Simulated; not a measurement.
```yaml
atoms:
  - { symbol: C, position_ang: [0.5057, 0.9858, -0.7731] }
  - { symbol: C, position_ang: [1.4853, 0.0502, 1.5480] }
  - { symbol: C, position_ang: [-0.6324, 0.5783, -1.3233] }
  - { symbol: C, position_ang: [1.0011, 0.4670, 0.4662] }
  - { symbol: O, position_ang: [-1.6490, 0.2048, -1.8012] }
  - { symbol: H, position_ang: [1.0401, 1.7592, -1.3505] }
```

Geometry: r2SCAN-D4/def2-SVPD.

Method: isolated molecule in a Gaussian basis; Kohn-Sham density functional theory, functional PBE0.

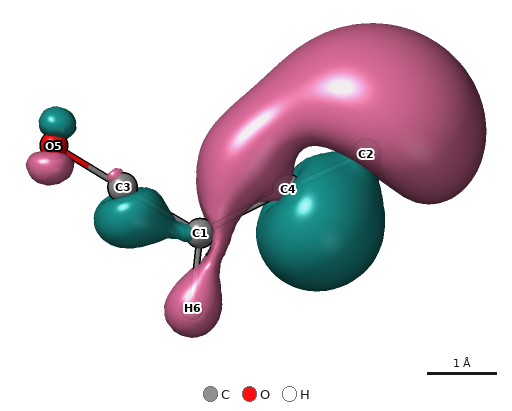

C4HO (SMILES [C-]#CC=C=O) (charge −1). The HOMO−1 at ±0.08 Å⁻³ᐟ² (teal and pink are the two phases), seen across its widest extent.

Question: Where does this orbital lie, and at what energy?

Answer: Its weight (Hirshfeld) is mainly on C2 (about 70 %) and C4 (about 25 %); it is symmetric in the molecular plane (an in-plane orbital: σ, lone-pair or in-plane π type). Its energy is −1.50 eV.

Time and hardware: the run behind this (6 atoms in its input) needed 3.6 s (wall time) on 2 threads of Arm Neoverse V1. The host was shared, so the time is rough. The program was a development build.
